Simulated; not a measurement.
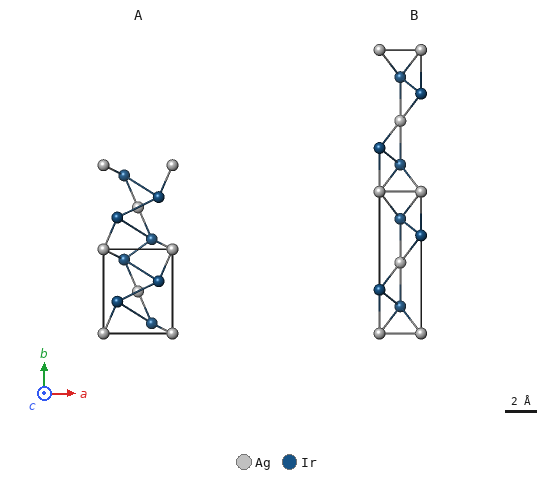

Two geometries of a crystal of AgIr2 (built on the marcasite_58 type) (coarse preliminary run), drawn at one scale. One is the start of a relaxation, the other its converged end. The picture is a ball-and-stick view of the cell of the calculation, repeated 1 × 2 × 1 with one cell outlined, seen along the c axis.

Level of theory: DFT PBE, scalar-relativistic, plane waves, PAW. (plane-wave cutoff 420 eV; k-point mesh 4 × 4 × 6; occupations gaussian; smearing width 0.1 eV; no spin polarisation; cell and atoms relaxed; force threshold 0.04 eV/Å; at most 70 steps)

Which of the two is the end point?

Answer. Structure B is the relaxed one. Case: marcasite type (Pnnm, No. 58). The largest moves relative to the cell, 0.85 Å, are those of Ir atoms. Ag stays in place. Cell: a 4.499 → 2.714 Å (−39.7 %), b 5.491 → 9.252 Å (+68.5 %), c 3.428 → 3.863 Å (+12.7 %). Volume +14.5 %. Among the contacts that change: Ir–Ir 4.499 → 2.714 Å, Ag–Ag 4.499 → 2.714 Å, Ir–Ir 3.007 → 4.463 Å, Ir–Ir 2.242 → 3.543 Å. Bonds break: Ir–Ir (2.24 → 3.54 Å). Bond angles that change, for instance: Ir–Ag–Ir 91.9° → 126.9°, Ir–Ag–Ir 97.5° → 81.8°, Ir–Ag–Ir 82.5° → 98.2°. The space group (tolerance 0.01 Å) goes from Pnnm (No. 58) to Immm (No. 71). Over 30 accepted moves (35 points after the start) the energy falls by 2809 meV per atom. The largest force component goes from 1.3 to 0.0012 eV/Å. Pressure: 112.77 GPa at the start and 0.08 GPa at the end. The line search rejected the trial steps at points 12, 33 of the run. The SCF was repeated 3 times at an unchanged geometry on a basis and grid sized afresh for the cell, which shifted the energy by 321 meV per atom at most. Cost: 5.7 min on 1 thread of Arm Neoverse V2, on a shared host, peak memory 0.47 GiB.
